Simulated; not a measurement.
# Lattice dynamics of NaH (model cell, started as NiAs type), part 3 of 3

Aim: the vibrations of NaH (model cell, started as NiAs type), their spectra, and whether the structure is stable.

DFT PBE, scalar-relativistic, plane waves, PAW; PAW set soft_1.

So far. Step 4 (Tight relaxation): The forces vanish by symmetry and the pressure is 0.003 GPa, within the tolerances set. The cell now holds 14.26 Å³/atom. Step 5 (Modes at Γ): Before it was imposed, the acoustic sum rule was missed by 2.3e-4 eV/Å² and the charge sum rule by 2.6e-4 e. Small misses are needed for a sound result but don't prove that mesh and cutoff are converged. The lowest optical mode is real, 66.6 cm⁻¹. The relaxed cell has a = 3.345, c = 5.886 Å (conventional setting).

The structure was built from a prototype and need not be the compound's stable phase.

### 6. The dispersion

Stability and thermal properties need the whole zone. Linear response on a 3×3×2 q mesh gives force constants as far as a supercell of that size would, and the tensors from the zone-centre run are typed in so that the long-range dipole term is interpolated apart.

input.yaml

```yaml
crystal:
  lattice:
    - [3.3445362967, 0.0, 0.0]
    - [-1.6722681483, 2.8964533968, 0.0]
    - [0.0, 0.0, 5.886107878]
  atoms:
    - { symbol: Na, position: [0.0, 0.0, 0.0] }
    - { symbol: Na, position: [0.0, 0.0, 0.5] }
    - { symbol: H, position: [0.3333333333, 0.6666666667, 0.25] }
    - { symbol: H, position: [0.6666666667, 0.3333333333, 0.75] }
kpoints:
  mp_grid: { grid: [9, 9, 4] }
hamiltonian:
  xc: pbe
  pseudopotentials: { kind: paw, paw: { folder: soft_1 } }
scf:
  occupations: { method: fixed }
output:
  eigenvalues: true
phonons:
  method: dfpt
  qmesh: [3, 3, 2]
  temperatures: { t_max: 1000, t_step: 50 }
  qpath:
    path:
      - [[0.0, 0.0, 0.0], [0.5, 0.0, 0.0], [0.33333333, 0.33333333, 0.0], [0.0, 0.0, 0.0], [0.0, 0.0, 0.5], [0.5, 0.0, 0.5], [0.33333333, 0.33333333, 0.5], [0.0, 0.0, 0.5]]
      - [[0.5, 0.0, 0.5], [0.5, 0.0, 0.0]]
      - [[0.33333333, 0.33333333, 0.5], [0.33333333, 0.33333333, 0.0]]
    npoints: 10
  non_analytic_term:
    high_frequency_dielectric_tensor: [[3.1077, 0.0, 0.0], [0.0, 3.1077, 0.0], [0.0, 0.0, 3.1349]]
    born_effective_charges:
      - { species: Na, tensor: [[0.9689, 0.0, 0.0], [0.0, 0.9689, 0.0], [0.0, 0.0, 0.9819]] }
      - { species: Na, tensor: [[0.9689, 0.0, 0.0], [0.0, 0.9689, 0.0], [0.0, 0.0, 0.9819]] }
      - { species: H, tensor: [[-0.9689, 0.0, 0.0], [0.0, -0.9689, 0.0], [0.0, 0.0, -0.9819]] }
      - { species: H, tensor: [[-0.9689, 0.0, 0.0], [0.0, -0.9689, 0.0], [0.0, 0.0, -0.9819]] }
    source: "zone-centre run at this cell"
```

Command:

```bash
dft run input.yaml --threads 4 --pin off --max-ram 10240MiB --backend cpu --events-out ev --progress --plain --runs-dir out
```

Numbers of over 12 decimals in the logs are rounded to 6 here.

Output:

```text
Warning: phonons: the dynamical matrix that this run interpolates holds no multipole term above the dipole-dipole one, and a site of this crystal is no centre of inversion, so its interpolated transverse optical and acoustic branches and sound speeds can stay off near Gamma, and the density of states and the thermodynamics with them. What a run solves at a wave vector of phonons.qpoints, Gamma apart, where the deck admits one, is free of this, and under fd what a larger phonons.supercell samples
[...]
Crystal: 4 atoms, lattice volume = 57.020 Å³
Basis set: ecut = 420 eV, 1135 PW (Γ), exchange–correlation on 48×48×80 points (8 copies of the dense FFT grid, shifted against one another)
Bands: 14, of which v1, the nominal top of the filled ones, is band 10 counted from 1 (9 counted from 0)
Symmetry: 24 space group operations
k-points: 36 of 324
[...]
SCF iter   1: F=—  HF=-3005.773010 eV  |F-HF|=—  |Δ(HF+E_count)|=         —  Δρ=5.21e-2  dr2=1.80e0  ethr=3.10e-3  ⟨swp⟩=4.0  Hψ=2082  notcnv=0  defer=55
[...]
SCF iter   8: F=-3005.186256 eV  HF=-3005.186256 eV  |F-HF|=4.55e-13  |Δ(HF+E_count)|=  1.09e-10  Δρ=1.90e-8  dr2=1.12e-13  ethr=1.00e-12  ⟨swp⟩=8.5  Hψ=2624  notcnv=0
SCF 1 converged in 8 iterations: F = -3005.186256 eV  dr2 = 1.12e-13
[...]
DFPT response loops at q = (0, 0, 0) (fractional): preconditioner auto → Resta (q_TF=auto, 2.291 Å⁻¹)  ε∞=4.2 (no band partly filled); β = 1.00, the filter's whole step (`scf.mixing.beta` (0.50) is not read by the response loops at its default; to damp them type it under 1.00, their step now; it binds the ground state too); Broyden in place of MSR1
[...]
SCF converged after 8 iterations
Free energy (F): -3005.186256 eV
[...]
Internal energy: -3005.186256 eV  (E = F + TS)
E sigma→0 (E₀):  -3005.186256 eV
Fermi energy:    0.683234 eV
[...]
--- Band table (eV; the first three rows and the last of 36) ---
  k-point 0: bands = [... 6 lower, -21.5604, -21.5420, -2.8702, -0.4517, 4.0526, 10.9147, 11.9854, 14.4192]
  k-point 1: bands = [... 6 lower, -21.5630, -21.5630, -2.6321, -1.0198, 5.0454, 9.6497, 12.1383, 13.2247]
  k-point 2: bands = [... 6 lower, -21.5693, -21.5693, -1.9570, -1.9570, 7.2121, 7.2121, 12.5553, 12.5553]
  k-point 35: bands = [... 6 lower, -21.6170, -21.6170, 0.5826, 0.5826, 5.8750, 5.8750, 7.2335, 7.2335]
--- Phonons (Γ-DFPT): 4 representative perturbations + reference (Σ response iterations 13) ---
  ASR residual: 1.570e-5 → 0.000e0 eV/Å²; symmetrization residual: 1.058e-7 eV/Å²
  ASR residual per site (eV/Å²): 4.85e-6 4.85e-6 1.57e-5 1.57e-5
[...]
--- Phonons (arbitrary-q DFPT): 6 irreducible q on the 3×3×2 mesh ---
  q = [0.0000, 0.0000, 0.0000] (star 1, of the zone-centre solve; hermiticity 6.18e-8, symmetrization 3.69e-11): -0.00 -0.00 0.00 66.62 66.62 265.65 473.00 473.00 498.16 528.00 528.00 883.72
  q = [0.0000, 0.0000, -0.5000] (star 1, 4 solved perturbations in 249 linear systems a pass and spin channel, the states on 95 of 324 k-point pairs; hermiticity 6.03e-8, symmetrization 4.70e-7): 52.55 52.55 52.55 52.55 187.93 187.93 500.81 500.81 500.81 500.81 889.35 889.35
[...]
sum rule: each row above includes the acoustic sum rule's correction from the zone centre's row sums; it moved no ω² by more than (2.06 cm⁻¹)²
  mesh force constants: q→R imaginary residual 0.00e0; ASR residual 1.570e-5 → 0.000e0 eV/Å²; symmetrization residual 1.998e-15 eV/Å²
  interpolated dispersion: 94 rows × 12 modes
  density of states and harmonic sums: on the 21×21×12 q-mesh, interpolated from the force constants of a 3×3×2 supercell (with the dipole–dipole term of supplied tensors)
  largest difference from the sums on the solved wave vectors: F 2.54e-2 eV, S 4.01e-5 and C_V 1.39e-5 eV/K
  zero-point energy: 0.308353 eV/cell   skipped modes (ω ≤ 0): 3   left out of the sums: 4.72e-5 of the cell's modes: C_V's classical limit lies that fraction below 3 k_B per atom; for a crystal, a wire or a layer, F and S can be off by more, and a phonons.interpolated_qmesh denser along its periods is the remedy for the sampling
```

Wall time 51 s (4 threads of Arm Neoverse V1, shared host); peak memory 0.65 GiB; 3.3 min of CPU time.

Numbers from this step:

```
sum-rule residual before enforcement                       : 1.57e-5 eV/Å²
lowest frequency on the path                               : 0 cm⁻¹
highest frequency on the path or at a solved wavevector    : 893.2 cm⁻¹
mean frequency                                             : 414.5 cm⁻¹
Debye temperature (second moment)                          : 935 K
logarithmic mean frequency                                 : 301.6 cm⁻¹
lowest mode on the q mesh (acoustic modes at Γ apart)      : 52.55 cm⁻¹
zero-point energy per atom                                 : 77.09 meV
heat capacity at 300 K                                     : 17.48 J/(mol atoms K)
vibrational entropy at 300 K                               : 20.46 J/(mol atoms K)
edges of the widest gap between branches, on path and mesh : 265.6, 473 cm⁻¹
```

Frequencies (cm⁻¹) solved at each irreducible wavevector; negative means imaginary. Frequencies by wavevector, by row:

| q in reciprocal lattice units | star | mode 1 | mode 2 | mode 3 | mode 4 | mode 10 | mode 11 | mode 12 |
| --- | --- | --- | --- | --- | --- | --- | --- | --- |
| 0 0 0 | 1 | 0 | 0 | 0 | 66.6 | 528 | 528 | 883.7 |
| 0 0 -0.5 | 1 | 52.5 | 52.5 | 52.5 | 52.5 | 500.8 | 889.4 | 889.4 |
| 0 0.3333 0 | 6 | 71.7 | 93.7 | 104.4 | 156.4 | 762.1 | 769.3 | 868.1 |
| 0 0.3333 -0.5 | 6 | 99.1 | 99.1 | 164.1 | 164.1 | 632.3 | 847.6 | 847.6 |
| 0.3333 0.3333 0 | 2 | 84.8 | 151.3 | 151.3 | 181.8 | 751.1 | 751.1 | 797.9 |
| 0.3333 0.3333 -0.5 | 2 | 161.8 | 161.8 | 164.4 | 164.4 | 751.6 | 782 | 782 |

Interpolated from a 3×3×2 q mesh, with the LO-TO term (at Γ the limit along the path; where Γ stands inside the path, tables give the limit on arrival). The phonon branches at the labelled points (cm⁻¹):

| point | branch 1 | branch 2 | branch 3 | branch 4 | branch 9 | branch 10 | branch 11 | branch 12 |
| --- | --- | --- | --- | --- | --- | --- | --- | --- |
| Γ | 0 | 0 | 0 | 67 | 528 | 528 | 874 | 884 |
| M | 82 | 102 | 115 | 176 | 649 | 707 | 823 | 864 |
| K | 85 | 151 | 151 | 182 | 701 | 751 | 751 | 798 |
| Γ | 0 | 0 | 0 | 67 | 528 | 528 | 874 | 884 |
| A | 52 | 52 | 52 | 52 | 501 | 501 | 889 | 889 |
| L | 110 | 110 | 164 | 164 | 630 | 630 | 860 | 860 |
| H | 162 | 162 | 164 | 164 | 752 | 752 | 782 | 782 |
| A | 52 | 52 | 52 | 52 | 501 | 501 | 889 | 889 |
| jump to L | 110 | 110 | 164 | 164 | 630 | 630 | 860 | 860 |
| M | 82 | 102 | 115 | 176 | 649 | 707 | 823 | 864 |
| jump to H | 162 | 162 | 164 | 164 | 752 | 752 | 782 | 782 |
| K | 85 | 151 | 151 | 182 | 701 | 751 | 751 | 798 |

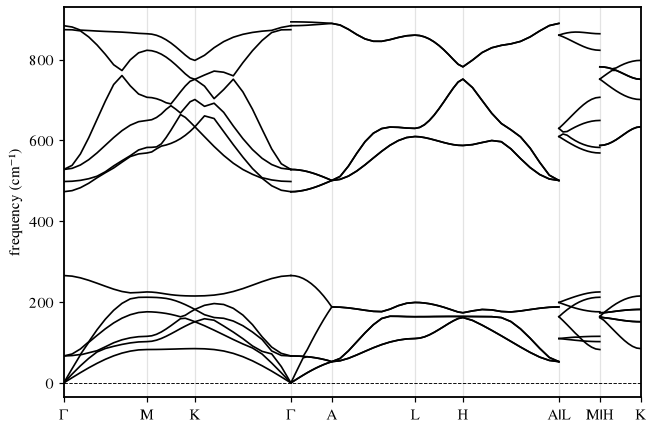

Phonon branches along the path.

The phonon density of states has structure finer than the step of the table below, so its rows give means over 50 cm⁻¹, whole bins alone (the curve runs from 5 to 895 cm⁻¹). Peaks (cm⁻¹: height): 105.0: 0.0495, 195.0: 0.0394, 585.0: 0.0348, 865.0: 0.0352.

Tetrahedra on a 21×21×12 mesh, mean over bins of 10 cm-1. Interpolated from a 3×3×2 q mesh. Phonon density of states against wavenumber; means over each step:

| wavenumber (cm⁻¹) | phonon density of states (1/cm⁻¹/cell) |
| --- | --- |
| 50 | 0.00776 |
| 100 | 0.0411 |
| 150 | 0.0348 |
| 200 | 0.0317 |
| 250 | 0.00456 |
| 300 | 0 |
| 350 | 0 |
| 400 | 0 |
| 450 | 6.5e-5 |
| 500 | 0.00591 |
| 550 | 0.0182 |
| 600 | 0.0254 |
| 650 | 0.0163 |
| 700 | 0.0117 |
| 750 | 0.00329 |
| 800 | 0.0121 |
| 850 | 0.0257 |

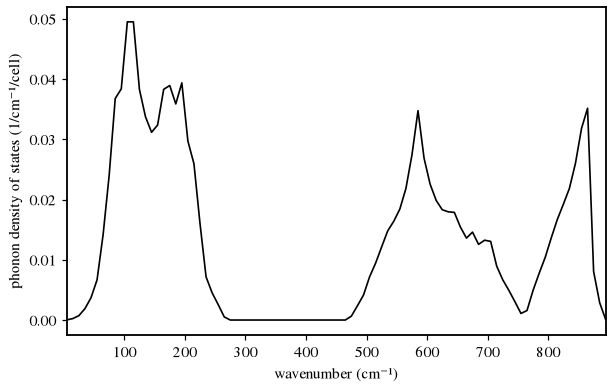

Phonon density of states against wavenumber.

The partial phonon density of states has structure finer than the step of the table below, so its rows give means over 50 cm⁻¹, whole bins alone (the curve runs from -10 to 930 cm⁻¹). Peaks (cm⁻¹: height): H 587.0: 0.0309, 858.9: 0.0321; Na 108.2: 0.0487, 173.2: 0.0394.

Phonopy on the run's constants, 19x19x9 mesh, Gaussian sigma 6.7 cm-1. Interpolated from a 3×3×2 q mesh. Partial phonon density of states against wavenumber; means over each step; values in 1/cm⁻¹/cell:

| wavenumber (cm⁻¹) | H | Na |
| --- | --- | --- |
| 50 | 1.5e-4 | 0.00817 |
| 100 | 2.4e-4 | 0.0397 |
| 150 | 1.6e-4 | 0.0351 |
| 200 | 1.1e-4 | 0.0313 |
| 250 | 1.2e-5 | 0.00488 |
| 300 | 0 | 8.1e-6 |
| 350 | 0 | 0 |
| 400 | 0 | 0 |
| 450 | 1.1e-4 | 3.2e-6 |
| 500 | 0.00596 | 1.3e-4 |
| 550 | 0.0182 | 1.4e-4 |
| 600 | 0.0250 | 6.7e-5 |
| 650 | 0.0162 | 3.1e-5 |
| 700 | 0.0114 | 8.5e-6 |
| 750 | 0.00376 | 0 |
| 800 | 0.0119 | 2.0e-5 |
| 850 | 0.0247 | 2.2e-4 |
| 900 | 0.00199 | 4.0e-5 |

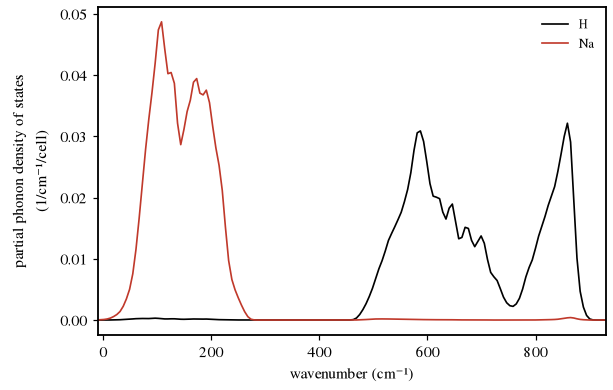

Partial phonon density of states, plotted against wavenumber.

Harmonic thermodynamic functions per atom, from the density of states. Interpolated from a 3×3×2 q mesh. Thermodynamic functions, by row:

| T (K) | F_vib (meV/atom) | S (J/mol-atom/K) | C_V (J/mol-atom/K) |
| --- | --- | --- | --- |
| 0 | 77.09 | 0 | 0 |
| 50 | 76.83 | 1.82 | 4.163 |
| 100 | 74.72 | 6.37 | 8.893 |
| 200 | 63.92 | 14.13 | 13.79 |
| 300 | 45.9 | 20.46 | 17.48 |
| 400 | 21.83 | 25.84 | 19.87 |
| 500 | -7.4 | 30.45 | 21.36 |
| 600 | -41.07 | 34.44 | 22.31 |
| 700 | -78.61 | 37.93 | 22.94 |
| 800 | -119.5 | 41.02 | 23.37 |
| 900 | -163.5 | 43.79 | 23.68 |
| 1000 | -210.2 | 46.3 | 23.91 |

Harmonic mean-square displacement, third of the trace. Interpolated from a 3×3×2 q mesh. Mean square displacements, by row:

| T (K) | Na1 U_eq (Å²) | Na2 U_eq (Å²) | H3 U_eq (Å²) | H4 U_eq (Å²) |
| --- | --- | --- | --- | --- |
| 0 | 0.00585 | 0.00585 | 0.02599 | 0.02599 |
| 100 | 0.00961 | 0.00961 | 0.02735 | 0.02735 |
| 300 | 0.0245 | 0.0245 | 0.03397 | 0.03397 |
| 600 | 0.04814 | 0.04814 | 0.05144 | 0.05144 |

Symmetry leaves 6 wavevectors to solve. The lowest mode among them, the acoustic zeros apart, lies at q = (0, 0, -0.5) and is real, 52.5 cm⁻¹.

### 7. Isotope substitution

An isotope changes the mass and not the force constants, so no new electronic calculation is needed; the shifts show which modes move this element.

The same force constants with the mass of H changed from 1.008 to 2.014 u (phonopy, no LO-TO term). Both lists are sorted by frequency; levels can cross, so a row need not hold one and the same mode. Modes under 3 cm⁻¹ are left out. Isotope shifts, by row, the first 40 of 45 rows:

| q | rank | natural mass (cm⁻¹) | changed mass (cm⁻¹) |
| --- | --- | --- | --- |
| 0 0 0 | 4 | 66.62 | 66.62 |
| 0 0 0 | 5 | 66.62 | 66.62 |
| 0 0 0 | 6 | 265.6 | 265.6 |
| 0 0 0 | 7 | 473 | 341.6 |
| 0 0 0 | 8 | 473 | 341.6 |
| 0 0 0 | 9 | 498.2 | 359.7 |
| 0 0 0 | 10 | 528 | 373.5 |
| 0 0 0 | 11 | 528 | 373.5 |
| 0 0 0 | 12 | 883.7 | 625.2 |
| 0 0 -0.5 | 1 | 52.55 | 52.11 |
| 0 0 -0.5 | 2 | 52.55 | 52.11 |
| 0 0 -0.5 | 3 | 52.55 | 52.11 |
| 0 0 -0.5 | 4 | 52.55 | 52.11 |
| 0 0 -0.5 | 5 | 187.9 | 185.7 |
| 0 0 -0.5 | 6 | 187.9 | 185.7 |
| 0 0 -0.5 | 7 | 500.8 | 357.3 |
| 0 0 -0.5 | 8 | 500.8 | 357.3 |
| 0 0 -0.5 | 9 | 500.8 | 357.3 |
| 0 0 -0.5 | 10 | 500.8 | 357.3 |
| 0 0 -0.5 | 11 | 889.4 | 636.6 |
| 0 0 -0.5 | 12 | 889.4 | 636.6 |
| 0 0.3333 0 | 1 | 71.67 | 71.28 |
| 0 0.3333 0 | 2 | 93.71 | 93.71 |
| 0 0.3333 0 | 3 | 104.4 | 104 |
| 0 0.3333 0 | 4 | 156.4 | 156.4 |
| 0 0.3333 0 | 5 | 191.6 | 190.3 |
| 0 0.3333 0 | 6 | 227.8 | 227.8 |
| 0 0.3333 0 | 7 | 541 | 384.8 |
| 0 0.3333 0 | 8 | 545.7 | 386.8 |
| 0 0.3333 0 | 9 | 618.6 | 438.8 |
| 0 0.3333 0 | 10 | 762.1 | 539.3 |
| 0 0.3333 0 | 11 | 769.3 | 544.3 |
| 0 0.3333 0 | 12 | 868.1 | 618.4 |
| 0 0.3333 -0.5 | 1 | 99.12 | 98.89 |
| 0 0.3333 -0.5 | 2 | 99.12 | 98.89 |
| 0 0.3333 -0.5 | 3 | 164.1 | 163.9 |
| 0 0.3333 -0.5 | 4 | 164.1 | 163.9 |
| 0 0.3333 -0.5 | 5 | 179.6 | 179 |
| 0 0.3333 -0.5 | 6 | 179.6 | 179 |
| 0 0.3333 -0.5 | 7 | 583.2 | 413.6 |

A mode of this element alone would shift by -29.26 %. The highest zone-centre frequency without the field goes from 883.7 to 625.2 cm⁻¹ (-29.3 %). The product of the frequency ratios over all optical modes at Γ is 0.133; the product rule, (m/m′)^(3k/2) (M′/M)^(3/2) with k = 2 such atoms and M the mass of the cell, gives 0.133.

### 8. Summary of results

| Item | Value |
| --- | --- |
| space group after relaxation (within 0.01 Å) | P6_3/mmc |
| volume per atom | 14.3 Å³ |
| gap on the k-mesh | 3.37 eV |
| highest optical mode at the zone centre (no LO-TO term) | 884 cm⁻¹ |
| top of the zone-centre spectrum with the field | 893 cm⁻¹ |
| lowest optical zone-centre mode | 66.6 cm⁻¹ |
| mean high-frequency dielectric constant | 3.12 |
| mean static dielectric constant | 10.4 |
| largest Born charge (third of the trace) | 0.973 e |
| lowest mode on the q mesh (acoustic modes at Γ apart) | 52.5 cm⁻¹ |
| highest frequency on the path or at a solved wavevector | 893 cm⁻¹ |
| zero-point energy per atom | 77.1 meV |
| heat capacity at 300 K | 17.5 J/(mol atoms K) |
| vibrational entropy at 300 K | 20.5 J/(mol atoms K) |
| Debye temperature (second moment) | 935 K |
| imaginary modes on the 3×3×2 q mesh | none |

What this shows: The structure is a minimum as far as tested: no mode is imaginary at the 6 irreducible wavevectors of the 3×3×2 mesh, and the softest away from the acoustic zeros lies at 53 cm⁻¹. Without the field, the optical modes at Γ span 67 to 884 cm⁻¹. The highest mode in this list at Γ, 883.7 cm⁻¹, is mostly motion of H (100 % of the kinetic energy). With the macroscopic field of the longitudinal modes the top of the zone-centre spectrum lies at 893 cm⁻¹, against 884 cm⁻¹ without it. Lattice motion raises the mean dielectric constant from 3.117 to 10.43. The strongest infrared line is at 473 cm⁻¹. Averaged over orientations, the strongest Raman line at 532 nm and 300 K is at 528 cm⁻¹. On the path and the mesh, the widest gap between branches runs from 266 to 473 cm⁻¹. The program warns that the interpolation holds no quadrupole term, so branches close to Γ can be off in this crystal. The starting cell was built on a prototype and not taken from a measurement, so the phase need not exist. These are harmonic frequencies at zero temperature: anharmonic shifts, linewidths and thermal expansion are left out.

[Logs are printed without paths, hosts, clocks, repeated set-up lines and the standing remarks that a program may print on its own settings, such as how far it seeks lower states.]

[Hosts, paths, dates, database ids (printed as entryN), source tags and the programs' standing remarks are cut or masked in the printed files.]
